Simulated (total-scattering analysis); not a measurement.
# Pair distribution function of liquid Ni

Liquid Ni at 1490 K, in a periodic box of 600 atoms; classical molecular dynamics, ADP Ni potential (Mishin, Mehl and Papaconstantopoulos, Acta Mater. 53, 4029 (2005)). The density is 8.12 g/cm³. All curves are averages over 8.4 ps. How it was made: 600 atoms placed at random at 7.86 g/cm³, melted at 2330 K for 8 ps, cooled at 50 K/ps. This is an undercooled liquid, since Ni melts at about 1728 K.

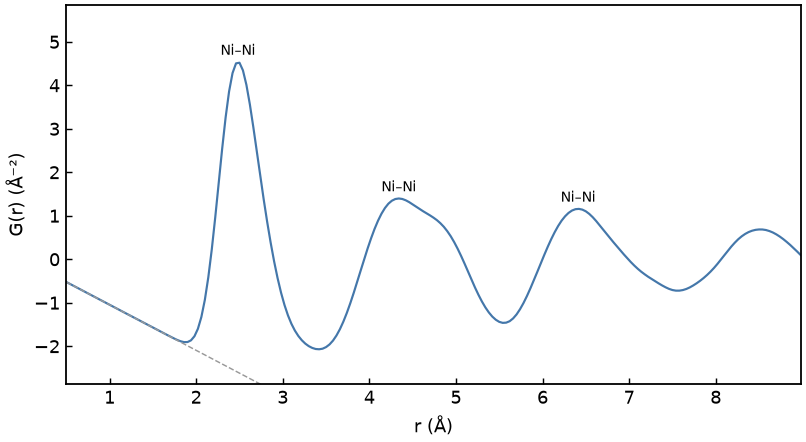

The first peak marks the nearest neighbours, whose g(r) is highest at 2.45 Å; up to the first minimum of g(r), at 3.38 Å, there are 13.0 of them. g(r) is still 0.4 there, so the count depends on where the shell is taken to end. Further peaks are lower, because the order fades with distance. At small r no two atoms meet, and G(r) follows −4πρ₀r (dashed) with ρ₀ = 0.0834 atoms per Å³. Measured curves are checked by that slope. The curve includes the broadening of a measurement up to Q = 20 Å⁻¹ with a Lorch window.

Unless a measurement is named, the values are calculated.

The run (LAMMPS, dynamics of 44894 steps in all, Ni, 600 atoms) took 76 s on 1 thread of AMD EPYC 9R45 (Zen 5), shared host.
